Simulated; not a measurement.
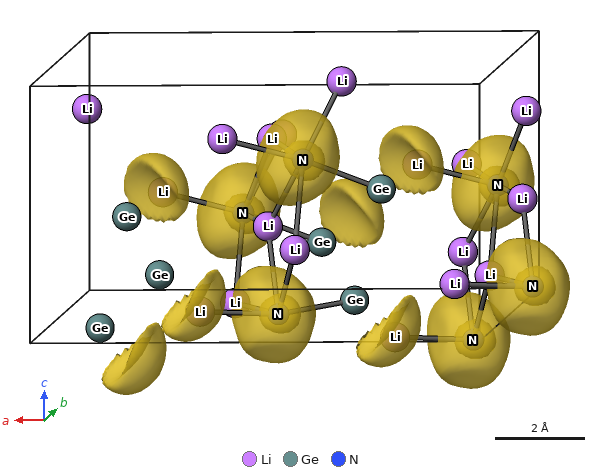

Figure 1: Li3GeN. Isosurface of the electron localisation function at 0.7 (yellow), seen at an oblique angle. Core shells and regions of very low density are left out. Sticks mark near contacts.

Space group Cm; a generated structure, not necessarily the stable one.

These are results of an electronic-structure code, DFT PBE, scalar-relativistic, plane waves, PAW, not measurements.

Core electrons are frozen (PAW), and the valence fields are smoothed inside the atomic spheres.

```xyz
20
Lattice="-10.9827 0.0000 -0.1613 0.0000 3.7522 0.0000 0.9225 0.0000 -6.1221" Properties=species:S:1:pos:R:3 pbc="T T T"
Li   -9.5697    1.8761   -5.0944
Li   -4.0783    0.0000   -5.0138
Li   -5.5760    1.8761   -2.2136
Li   -0.0846    0.0000   -2.1330
Li   -5.1656    1.8761   -4.3030
Li    0.3257    0.0000   -4.2224
Li   -5.8268    0.0000   -1.0243
Li   -0.3354    1.8761   -0.9436
Li   -7.1952    0.0000   -3.6975
Li   -1.7038    1.8761   -3.6169
Li   -7.5374    1.8761   -0.2199
Li   -2.0460    0.0000   -0.1393
Ge   -9.2147    0.0000   -0.4984
Ge   -3.7234    1.8761   -0.4177
Ge   -8.9876    1.8761   -2.5133
Ge   -3.4962    0.0000   -2.4327
N    -5.3069    0.0000   -3.1709
N     0.1844    1.8761   -3.0902
N    -5.6361    1.8761   -0.1236
N    -0.1448    0.0000   -0.0429
```

Question: What do the ELF domains correspond to?

Answer: The surface consists of four regions wrapped around Ge (the valence shell of each) and four regions wrapped around N (the valence shell of each), counted in one cell of 20 atoms. Regions shared between cells count once.

Values along some short contacts:
Li–N (1.90 Å): the ELF peaks at about 0.80 in the valence shell of N, 0.7 Å from its nucleus, and is about 0.60 at the midpoint. Ge–N (1.94 Å): the ELF peaks at about 0.80 in the valence shell of N, 0.7 Å from its nucleus, and is about 0.50 at the midpoint.

The PBE single point behind this (10 atoms in its input) took 4.3 min of wall time on one thread of Intel Xeon 6975P-C (Granite Rapids), with a peak memory of 1.5 GiB. Launch command: `dft run input.yaml --threads 1 --pin off --max-ram 2560MiB --backend cpu --events-out ev --progress --plain --runs-dir out`. The host was shared, and the program was a development build.
